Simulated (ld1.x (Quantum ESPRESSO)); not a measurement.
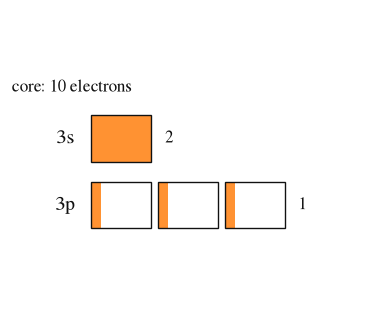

Fig. 1: The valence shells of the reference configuration: a box for each of the 2l + 1 orbitals, shaded by the share of the shell that is filled, with the electron count at the right.

## Pseudopotential generation for Al

- system: aluminium (Al, Z = 13), core [Ne], reference valence 3s2 3p1, valence charge 3.
- method: PAW potential, PBE, fully relativistic, made with ld1.x (Quantum ESPRESSO) 7.5

### Outcome

- outcome: ended with an error
- hardware: 1 CPU thread, shared host

### What went wrong

The generator stopped with the message “new_paw_hamiltonian: negative rho”. In words: the spherical valence density built from the smooth waves and the augmentation charge turned negative at some radius.

### Input file
```
 &input
   title='Al', zed=13., rel=2, dft='PBE', iswitch=3,
   config='[Ne] 3s2 3p1 3d-2', rel_dist='average',
   nld=5, rlderiv=3.65, eminld=-3.0, emaxld=5.0, deld=0.02
 /
 &inputp
   pseudotype=3, lpaw=.true., tm=.true., lloc=-1, rcloc=1.40,
   nlcc=.true., new_core_ps=.true.,
   which_augfun='PSQ', rmatch_augfun_nc=.true.,
   file_pseudopw='Al.UPF', file_wfcaegen='ae.wfc', file_wfcncgen='nc.wfc', file_beta='beta', file_chi='chi', file_wfcusgen='us.wfc'
 /
6
3S  1  0   2.00   0.00  1.25  1.60  0.0
3S  1  0   0.00   3.95  1.25  1.60  0.0
3P  2  1   1.00   0.00  2.55  3.35  0.0
3P  2  1   0.00   0.20  2.55  3.35  0.0
3D  3  2  -2.00   0.05  2.60  3.10  0.0
3D  3  2  -2.00   2.70  2.60  3.10  0.0
 &test
   configts(1)='3s2 3p1'
 /
```

Command:
```bash
ld1.x < Al.in > Al.out
```

### Log
```
     Program LD1 v.7.5
     --------------------------- All-electron run ----------------------------

     Al
     dirac relativistic calculation

     atomic number is 13.00
     dft =PBE   lsd =0 sic =0 latt =0  beta=0.20 tr2=1.0E-14
     Exchange-correlation= PBE
                           (   1   4   3   4   0   0   0)
     mesh =1135 r(mesh) = 100.48924 a.u. xmin = -7.00 dx = 0.01250
     1 Ry =  13.60569312 eV, c = 137.03599908

     n l j   nl                  e(Ry)          e(Ha)          e(eV)
     Spin orbit split results
     1 0 0.5 1S 1( 2.00)      -111.0599       -55.5300     -1511.0469
     2 0 0.5 2S 1( 2.00)        -7.9494        -3.9747      -108.1569
     2 1 0.5 2P 1( 2.00)        -5.1397        -2.5698       -69.9287
     2 1 1.5 2P 1( 4.00)        -5.1072        -2.5536       -69.4874
     3 0 0.5 3S 1( 2.00)        -0.5698        -0.2849        -7.7526
     3 1 0.5 3P 1( 0.33)        -0.2001        -0.1001        -2.7229
     3 1 1.5 3P 1( 0.67)        -0.1989        -0.0995        -2.7066
     Averaged results
     1 0     1S 1( 2.00)      -111.0599       -55.5300     -1511.0469
     2 0     2S 1( 2.00)        -7.9494        -3.9747      -108.1569
     2 1     2P 1( 6.00)        -5.1180        -2.5590       -69.6345
     3 0     3S 1( 2.00)        -0.5698        -0.2849        -7.7526
     3 1     3P 1( 1.00)        -0.1993        -0.0997        -2.7120

     final scf error:  4.1E-15 reached in  27 iterations

     Etot =    -485.371128 Ry,    -242.685564 Ha,   -6603.810616 eV

     Ekin =     486.429342 Ry,     243.214671 Ha,    6618.208354 eV
     Encl =   -1160.931492 Ry,    -580.465746 Ha,  -15795.277623 eV
     Eh   =     225.999200 Ry,     112.999600 Ha,    3074.875756 eV
     Exc  =     -36.868177 Ry,     -18.434089 Ha,    -501.617104 eV

     normalization and overlap integrals

     s(1S/1S) =  1.000000  <r> =   0.1202  <r2> =    0.0195  r(max) =   0.0779
     s(2S/2S) =  1.000000  <r> =   0.6260  <r2> =    0.4700  r(max) =   0.4954
     s(2P/2P) =  1.000000  <r> =   0.6019  <r2> =    0.4610  r(max) =   0.4264
     s(2P/2P) =  1.000000  <r> =   0.6042  <r2> =    0.4643  r(max) =   0.4317
     s(3S/3S) =  1.000000  <r> =   2.5429  <r2> =    7.5542  r(max) =   2.0856
     s(3P/3P) =  1.000000  <r> =   3.4417  <r2> =   14.3038  r(max) =   2.6447
     s(3P/3P) =  1.000000  <r> =   3.4513  <r2> =   14.3838  r(max) =   2.6447

     ------------------------ End of All-electron run ------------------------

     --------------------- Generating PAW atomic setup --------------------

      Generating local potential from pseudized AE potential:
      Matching radius rcloc =   1.4000

      Local pseudo, rcloc= 1.398 Estimated cut-off energy=    12.54 Ry

      Computing core charge for nlcc:

       r > 1.31 : true rho core
      Core charge pseudized with two Bessel functions
      Integrated core pseudo-charge :   3.67

     Fully relativistic calculation: |psi|^2

     Wfc 3S LC norm =  0.99997106 SC norm =  0.00002830 missing  0.00000063
     Speed at rcutus      0.726 a.u.,  v/c =  0.005300,  (v/c)^2 =  0.00002809

     Wfc 3P LC norm =  0.99998298 SC norm =  0.00001692 missing  0.00000010
     Speed at rcutus      0.292 a.u.,  v/c =  0.002134,  (v/c)^2 =  0.00000455

     Wfc 3P LC norm =  0.99998306 SC norm =  0.00001514 missing  0.00000180
     Speed at rcutus      0.293 a.u.,  v/c =  0.002138,  (v/c)^2 =  0.00000457
      Wfc-us  3S rcutus= 1.584  Estimated cut-off energy=    47.65 Ry
      Wfc-us  3S rcutus= 1.584  Estimated cut-off energy=    23.38 Ry
      Wfc-us  3P rcutus= 3.354  Estimated cut-off energy=     6.88 Ry
      Wfc-us  3P rcutus= 3.354  Estimated cut-off energy=     6.88 Ry
      Wfc-us  3P rcutus= 3.354  Estimated cut-off energy=     8.47 Ry
      Wfc-us  3P rcutus= 3.354  Estimated cut-off energy=     8.45 Ry
      Wfc-us  3D rcutus= 3.111  Estimated cut-off energy=    10.90 Ry
      Wfc-us  3D rcutus= 3.111  Estimated cut-off energy=    10.90 Ry
      Wfc-us  3D rcutus= 3.111  Estimated cut-off energy=    10.35 Ry
      Wfc-us  3D rcutus= 3.111  Estimated cut-off energy=    10.35 Ry

     Required augmentation: PSQ   radius:    3.350000

     Q pseudized with Bessel functions
     Expected ecutrho=     185.0703 due to l1=  0   l2=  1

 %%%%%%%%%%%%%%%%%%%%%%%%%%%%%%%%%%%%%%%%%%%%%%%%%%%%%%%%%%%%%%%%%%%%%%%%%%%%%%
     Error in routine new_paw_hamiltonian (1):
     negative rho
 %%%%%%%%%%%%%%%%%%%%%%%%%%%%%%%%%%%%%%%%%%%%%%%%%%%%%%%%%%%%%%%%%%%%%%%%%%%%%%

     stopping ...
```

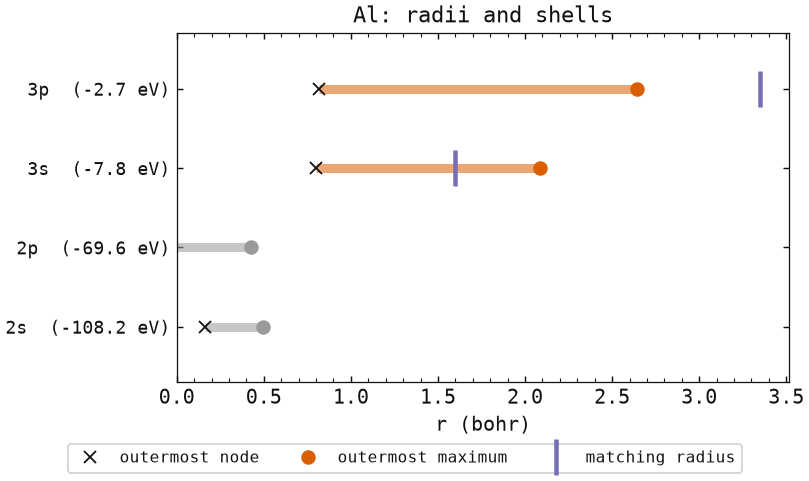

Fig. 2: Outer shells of the all-electron reference atom: each bar runs from the outermost node (or the nucleus) to the outermost maximum of u(r); the tick is the radius chosen for the pseudo-wave. Shells without a tick have no pseudo-wave of their own. Levels, nodes and maxima are from ld1.x, scalar-relativistic.

- Radii against the shells: 3s: 1.60 bohr, between node and maximum; 3p: 3.35 bohr, outside the maximum.

Run time: the run behind this lasted 0.2 s of wall time on one thread (processor not recorded).
